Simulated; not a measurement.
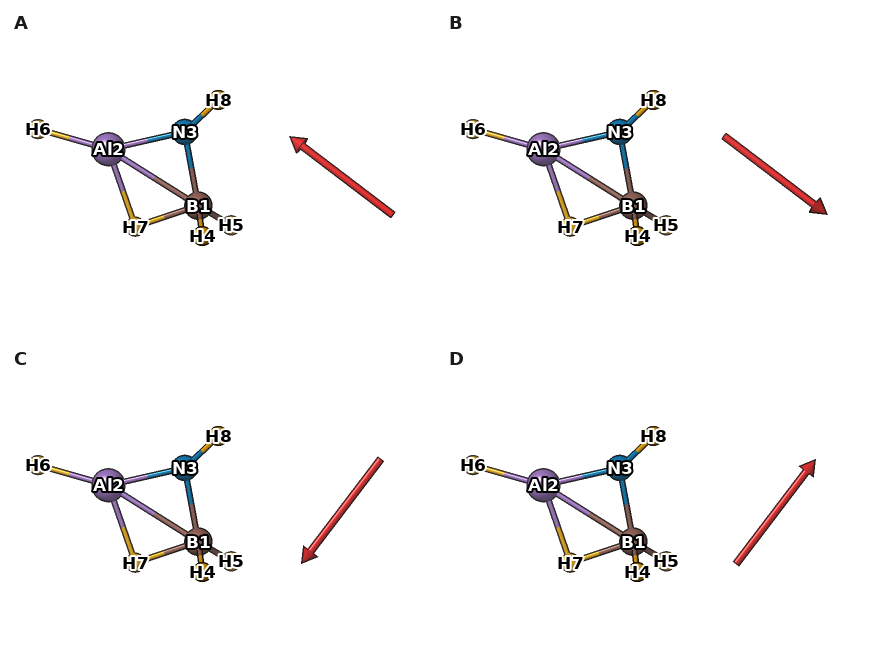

The same molecule four times, each with an arrow. The geometry was computed by an optimisation with PBE0-D4/def2-TZVP. No frequency run is at hand to confirm it as a minimum. Level of theory: RKS PBE0-D4/def2-TZVP.

> Which arrow points along the dipole moment, from the negative to the positive end?

A. The dipole moment is 3.10 D; it points from the side of H4, H5 to the side of H6 (the outermost atoms at the two ends).

The PBE0-D4/def2-TZVP run behind this (8 atoms in its input) took 15 s of wall time on 2 threads of Intel Xeon Platinum 8259CL. The host was shared, and the program was a development build.
